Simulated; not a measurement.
```yaml
atoms:
  - { symbol: O, position_ang: [-2.4623, -0.6934, -0.8029] }
  - { symbol: C, position_ang: [-1.3678, -0.4186, -0.4579] }
  - { symbol: O, position_ang: [-0.5955, -1.1496, 0.3642] }
  - { symbol: C, position_ang: [0.6912, -0.5624, 0.4608] }
  - { symbol: C, position_ang: [0.4930, 0.8185, -0.1411] }
  - { symbol: F, position_ang: [0.3278, 1.7527, 0.8416] }
  - { symbol: O, position_ang: [-0.6886, 0.6967, -0.8593] }
  - { symbol: H, position_ang: [0.9907, -0.5053, 1.5062] }
  - { symbol: H, position_ang: [1.4080, -1.1588, -0.1079] }
  - { symbol: H, position_ang: [1.2868, 1.1690, -0.8007] }
```

Geometry: PBE0-D4/def2-TZVP.

Method: RKS PBE0-D4/def2-TZVPP.

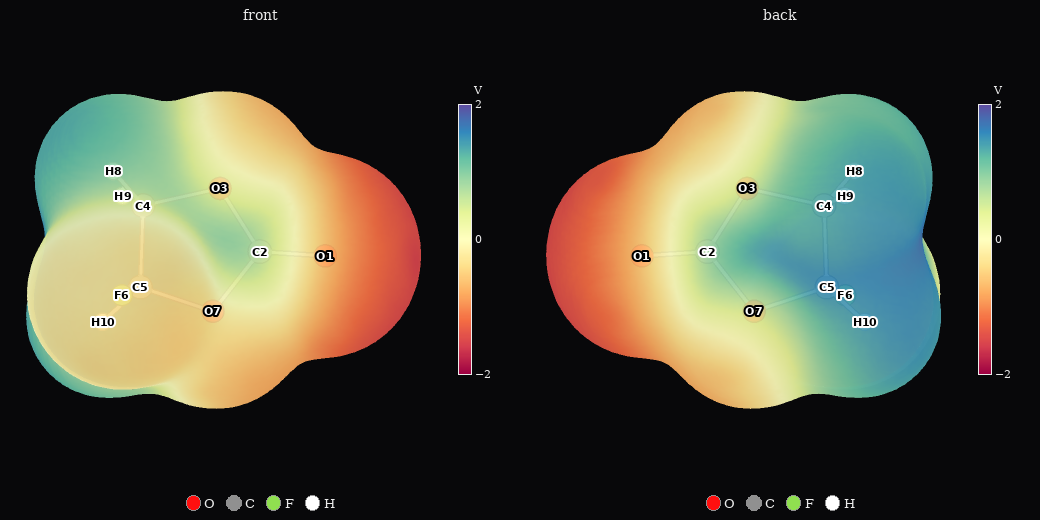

C3H3FO3. The molecular electrostatic potential painted on the density surface at 0.001 e/bohr³, seen from the front and from behind; the colour scale runs from red (negative) to blue (positive).

Question: Describe the electrostatic potential map.

Answer: The most negative region (about −1.5 V) lies over O1, the most positive (about +1.7 V) over C4 and C5. O1 is a likely acceptor of a hydrogen bond.

Time and hardware: the PBE0-D4/def2-TZVPP single point behind this (10 atoms in its input) took 3.1 s (wall time) on 4 threads of Arm Neoverse V1. Launch command: `dft run in.yaml --threads 4 --pin off --events-out ev --progress --plain --max-ram 10444MiB`. The host was shared with other jobs. The program was a development build.
